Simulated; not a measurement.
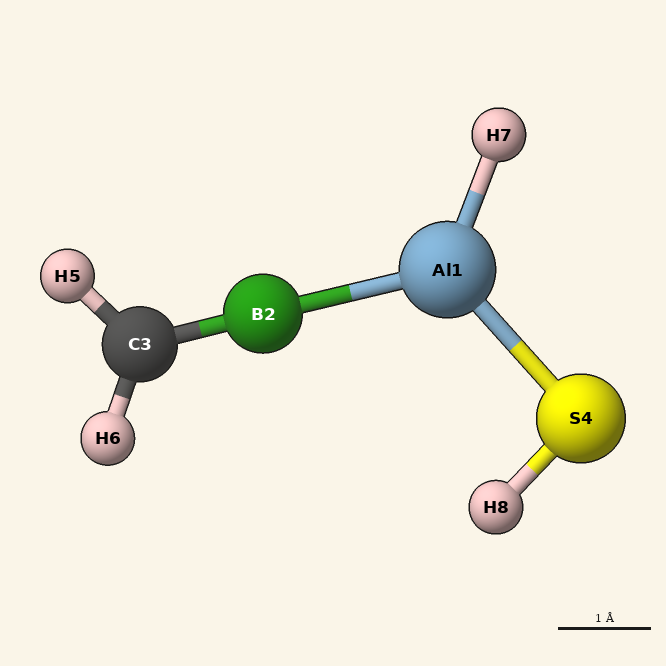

Orthographic view with a scale bar. The computed structure is the end point of a PBE0-D4/def2-TZVP optimisation. No frequency run is at hand to confirm it as a minimum.

Give an XYZ file in the frame of the picture: x to the right, y up, z towards the viewer, origin at the mean of the atomic positions.

```xyz
8
CH4AlBS
Al   1.34   0.74   0.07
B   -0.68   0.26  -0.01
C   -2.02  -0.07  -0.06
S    2.79  -0.88   0.04
H   -2.82   0.68  -0.05
H   -2.37  -1.10  -0.11
H    1.90   2.22   0.15
H    1.87  -1.85  -0.03
```

Run time: the PBE0-D4/def2-TZVP run behind this (8 atoms in its input) took 37 s of wall time on 2 threads of Arm Neoverse V1. The host was shared, so the time is rough. The program was a development build.
